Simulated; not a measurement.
C₄H₁₂AlN (SMILES CC(C)(C)[NH][AlH2])

```yaml
atoms:
  - { symbol: C, position_ang: [-0.2613, -1.7198, 0.1917] }
  - { symbol: C, position_ang: [0.1993, -0.2861, -0.0718] }
  - { symbol: C, position_ang: [1.7267, -0.2460, -0.1208] }
  - { symbol: C, position_ang: [-0.3627, 0.1898, -1.4027] }
  - { symbol: N, position_ang: [-0.2774, 0.5832, 0.9967] }
  - { symbol: Al, position_ang: [-1.3247, 2.0093, 1.0778] }
  - { symbol: H, position_ang: [0.0978, -2.4005, -0.5848] }
  - { symbol: H, position_ang: [-1.3520, -1.7696, 0.2208] }
  - { symbol: H, position_ang: [0.1199, -2.0760, 1.1530] }
  - { symbol: H, position_ang: [2.0744, 0.7705, -0.3176] }
  - { symbol: H, position_ang: [2.1157, -0.9044, -0.9020] }
  - { symbol: H, position_ang: [2.1510, -0.5704, 0.8338] }
  - { symbol: H, position_ang: [-0.0458, 1.2129, -1.6210] }
  - { symbol: H, position_ang: [-0.0137, -0.4529, -2.2135] }
  - { symbol: H, position_ang: [-1.4556, 0.1676, -1.3995] }
  - { symbol: H, position_ang: [0.0922, 0.2749, 1.8880] }
  - { symbol: H, position_ang: [-1.5285, 2.5944, 2.5369] }
  - { symbol: H, position_ang: [-1.9926, 2.6344, -0.2130] }
```

Geometry: PBE0-D4/def2-TZVP.

Theory: RKS PBE0-D4/def2-TZVPP.

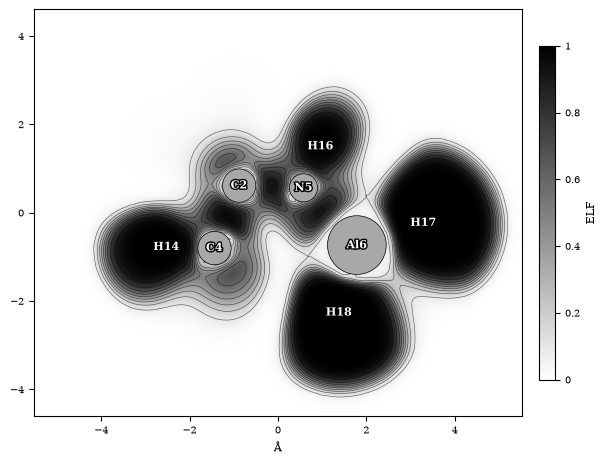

Figure 1. Electron localisation function on the plane of atoms C2, N5 and Al6. Grey discs cover the atomic cores.

Describe what can be read from this map.

The plane passes through C, N, Al and H nuclei.
C–N (1.46 Å): the ELF peaks at about 0.90 between the atoms; localised, covalent bonding.
C–C (1.52 Å): the ELF peaks at about 0.95 between the atoms: a shared electron pair.
Al–N (1.77 Å): the ELF peaks at about 0.90 in the valence shell of N, 0.7 Å from its nucleus, and is about 0.65 at the midpoint.
N–H (1.01 Å): the ELF climbs to about 1 towards the hydrogen, as it does in any bond to H; an ordinary covalent bond to hydrogen.
C–H (1.09 Å): the ELF climbs to about 1 towards the hydrogen: a covalent bond by its length.

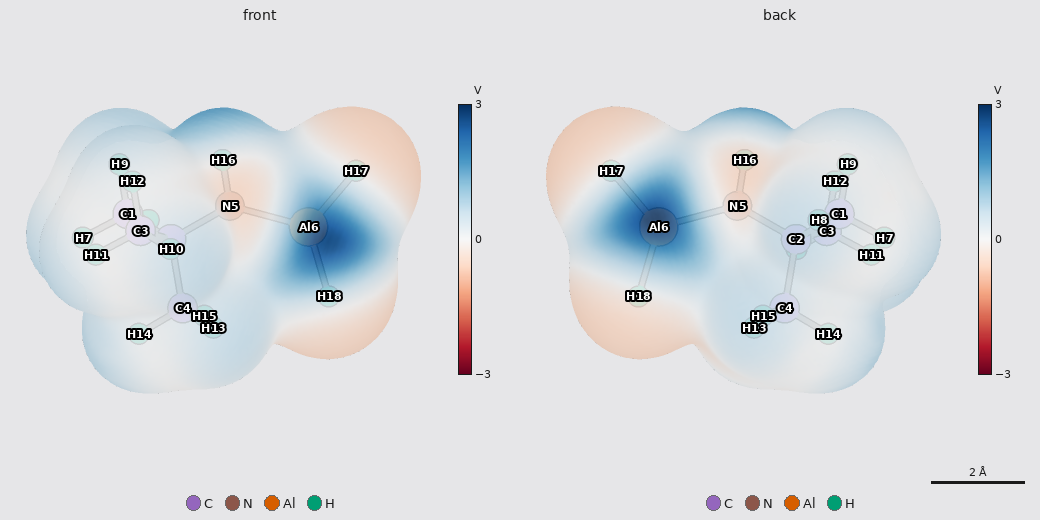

Figure 2. The electrostatic potential painted on the density surface at 0.002 e/bohr³, seen from the front and from behind; the colour scale runs from red (negative) to blue (positive).

Describe the electrostatic potential map.

The most negative region (about −0.6 V) lies over H17 and H18, the most positive (about +2.6 V) over Al6.

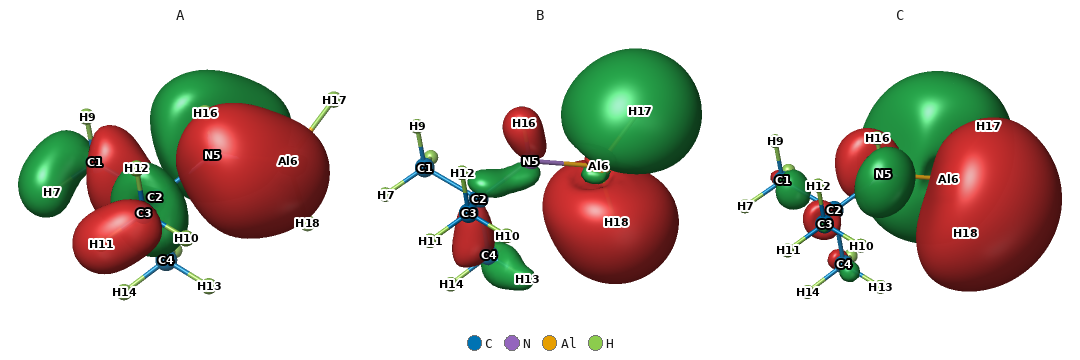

Figure 3. Three frontier orbitals at ±0.06 Å⁻³ᐟ² (green and red are the two phases), in no order.

Order the three orbitals by energy and name them.

B is the HOMO−1 (−8.20 eV). Its weight (Hirshfeld) is mainly on Al6 (about 35 %), H17 (about 30 %) and H18 (about 30 %). A is the HOMO (−6.90 eV). It lies mainly on N5 (about 55 %) and C2 (about 10 %). C is the LUMO (−0.65 eV). By Hirshfeld shares it lies mainly on Al6 (about 75 %), N5 (about 10 %) and H18 (about 5 %).

What is the HOMO–LUMO gap?

6.25 eV between the orbital energies.

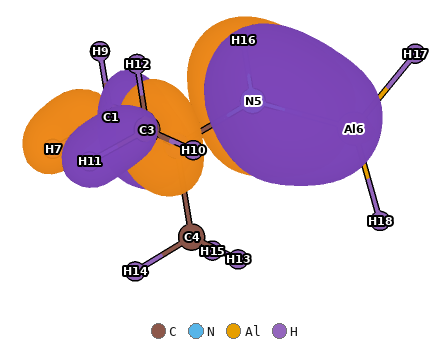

Figure 4. The HOMO at ±0.08 Å⁻³ᐟ² (orange and purple are the two phases), seen at an oblique angle.

What is the character of this orbital?

By Hirshfeld shares it lies mainly on N5 (about 55 %) and C2 (about 10 %). Its energy is −6.90 eV.

The PBE0-D4/def2-TZVPP single point behind this (18 atoms in its input) took 7.5 s (wall time) on 4 threads of Arm Neoverse V1. Command: `dft run in.yaml --threads 4 --pin off --events-out ev --progress --plain --max-ram 11315MiB`. The host was shared, and the program was a development build.
